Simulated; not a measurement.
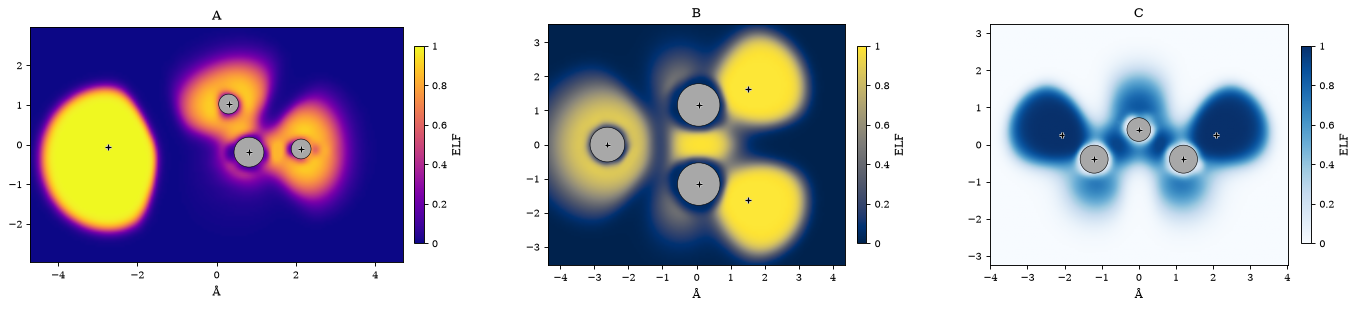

The ELF of 3 systems, each on a plane through atoms (crosses mark nuclei in the plane; grey discs cover the cores).

All numbers below come from RKS PBE0-D4/def2-TZVPPD.

System 1: H2···CF4, the plane of atoms F5, C4 and F6. Geometry: PBE0-D4/def2-TZVP.

```json
{"atom": "H", "x (Å)": "0.3641", "y (Å)": "-0.1694", "z (Å)": "-2.5288"}
{"atom": "H", "x (Å)": "-0.3469", "y (Å)": "-0.3948", "z (Å)": "-2.5048"}
{"atom": "F", "x (Å)": "0.4447", "y (Å)": "-1.0953", "z (Å)": "0.7300"}
{"atom": "C", "x (Å)": "-0.0034", "y (Å)": "0.1127", "z (Å)": "1.0063"}
{"atom": "F", "x (Å)": "-0.0211", "y (Å)": "0.2862", "z (Å)": "2.3130"}
{"atom": "F", "x (Å)": "0.7870", "y (Å)": "1.0118", "z (Å)": "0.4551"}
{"atom": "F", "x (Å)": "-1.2245", "y (Å)": "0.2487", "z (Å)": "0.5292"}
```

System 2: Cl···H6Si2 (charge −1), the plane of atoms Si3, Si2 and H4. Geometry: PBE0-D4/def2-TZVPD.

```yaml
atoms:
  - { symbol: Cl, position_ang: [-0.7887, -1.0625, -2.0727] }
  - { symbol: Si, position_ang: [0.4969, 0.9819, -0.4317] }
  - { symbol: Si, position_ang: [-0.3556, -0.7916, 0.8030] }
  - { symbol: H, position_ang: [1.1339, 1.9682, 0.5371] }
  - { symbol: H, position_ang: [1.6260, 0.6274, -1.3307] }
  - { symbol: H, position_ang: [-0.5278, 1.8105, -1.1189] }
  - { symbol: H, position_ang: [-1.8368, -0.9117, 0.7770] }
  - { symbol: H, position_ang: [-0.0642, -0.5268, 2.2733] }
  - { symbol: H, position_ang: [0.3162, -2.0955, 0.5634] }
```

System 3: H2···C2H7N (SMILES [H][H].CNC), the plane of atoms C3, N4 and C5. Geometry: rigid move from PBE0-D4/def2-TZVP.

```yaml
atoms:
  - { symbol: H, position_ang: [-0.2538, -0.7527, -2.8661] }
  - { symbol: H, position_ang: [-0.0531, -0.3354, -2.2751] }
  - { symbol: C, position_ang: [1.0553, -0.4569, 1.1865] }
  - { symbol: N, position_ang: [0.3449, 0.6791, 0.6463] }
  - { symbol: C, position_ang: [-1.0361, 0.7308, 1.0673] }
  - { symbol: H, position_ang: [2.1056, -0.4141, 0.8918] }
  - { symbol: H, position_ang: [0.6342, -1.3787, 0.7741] }
  - { symbol: H, position_ang: [1.0052, -0.5334, 2.2859] }
  - { symbol: H, position_ang: [0.8174, 1.5364, 0.8994] }
  - { symbol: H, position_ang: [-1.5761, -0.1234, 0.6481] }
  - { symbol: H, position_ang: [-1.5082, 1.6383, 0.6859] }
  - { symbol: H, position_ang: [-1.1707, 0.7022, 2.1619] }
```

Match each panel to its system.

Panel A is system 1, H2···CF4: the plane holds H, C and F. C–F (1.32 Å): the ELF peaks at about 0.85 between the atoms: a shared but strongly polarised pair. Panel B is system 2, Cl···H6Si2: the plane holds Cl, Si and H. Si2···Cl1 (2.92 Å): the ELF peaks at about 0.85 in the valence shell of Cl, 0.8 Å from its nucleus, and is about 0.25 at the midpoint. Panel C is system 3, H2···C2H7N: the plane holds C, N and H. C–N (1.44 Å): the ELF peaks at about 0.90 between the atoms, as expected for localised, covalent bonding.

Timing: 3 timed runs behind this (PBE0-D4/def2-TZVPPD; inputs of 7 to 12 atoms) took 0.8 to 1.9 s of wall time each, on 4 threads of various AMD EPYC, Arm Neoverse and Intel Xeon processors. Launch command: `dft run in.yaml --threads 4 --pin off --events-out ev --progress --plain --max-ram 9574MiB`. The hosts were shared, and the program was a development build.
